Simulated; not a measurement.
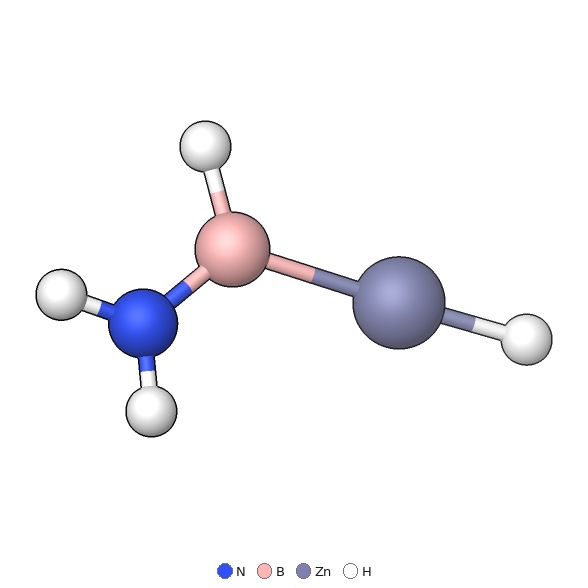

Computed geometry: PBE-D4/def2-SVP optimisation. No frequency run is at hand to confirm it as a minimum. Properties computed with RKS PBE-D4/def2-SVP.

Predict the main results.

The species is BH₄NZn.
- dipole moment: 2.86 D
- dispersion correction: −9.1 kJ/mol

Timing: the run behind this (7 atoms in its input) needed 14 s on 2 threads of Arm Neoverse V1. The host was shared with other jobs. The program was a development build.
